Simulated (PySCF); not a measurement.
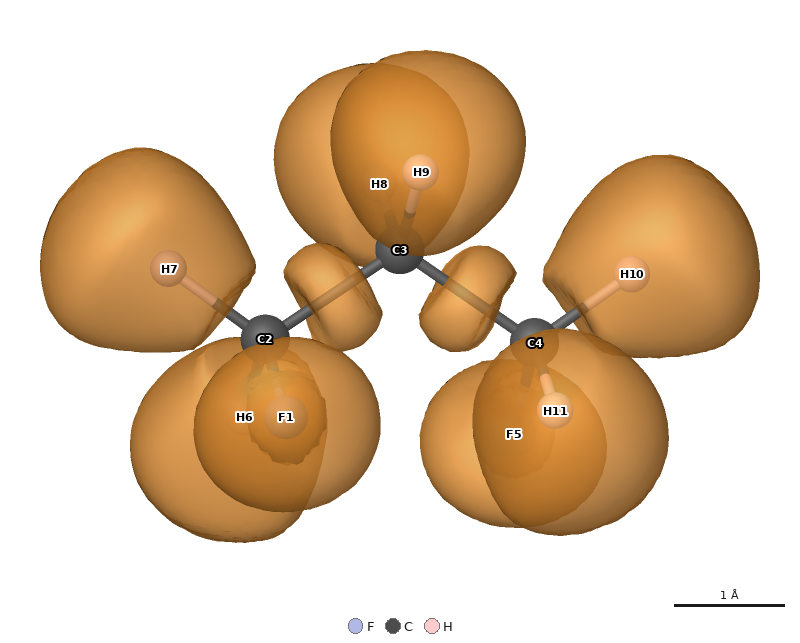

C3H6F2. Isosurface of the ELF at 0.75 (orange), seen at a tilt. Only the valence region is drawn (cores and ρ < 0.01 e/Å³ removed).

Geometry: PBE0-D3(BJ)/def2-SVP.

The calculation used PySCF, PBE0/pcSseg-1, SCF density, gas phase, non-relativistic.

Input

```
{"job": {"kind": "nmr", "xc": "PBE0", "basis": "pcSseg-1"}, "charge": 0, "multiplicity": 1}
F      1.434195    -0.000073    -1.377071
C      1.074129    -0.666332    -0.227985
C      0.140391     0.192156     0.592800
C     -1.139322     0.524280    -0.138431
F     -1.828678    -0.631245    -0.424802
H      0.575682    -1.607280    -0.514721
H      1.989014    -0.908327     0.338438
H     -0.096316    -0.334656     1.532280
H      0.648601     1.131725     0.866796
H     -1.786381     1.176654     0.471573
H     -0.913266     1.037594    -1.087964
```

Command:

```sh
OMP_NUM_THREADS=1 python probes_run.py task.json out
```

Q: What do the ELF domains correspond to?

A: The ELF exceeds this value in two regions between bonded C–C atoms (shared pairs), six regions around hydrogen nuclei and two regions on F in which the atom's valence shell and bonds are merged.

Values along some short contacts:
C–F (1.38 Å): the ELF peaks at about 0.80 between the atoms; a shared but strongly polarised pair. C–C (1.51 Å): the ELF peaks at about 0.95 between the atoms: localised, covalent bonding.

Time and hardware: the PBE0/pcSseg-1 NMR shielding run behind this (11 atoms in its input) took 7.6 s on one thread of Intel Xeon 6975P-C, with a peak memory of 0.54 GiB. The host was shared with other jobs, which can slow a run.
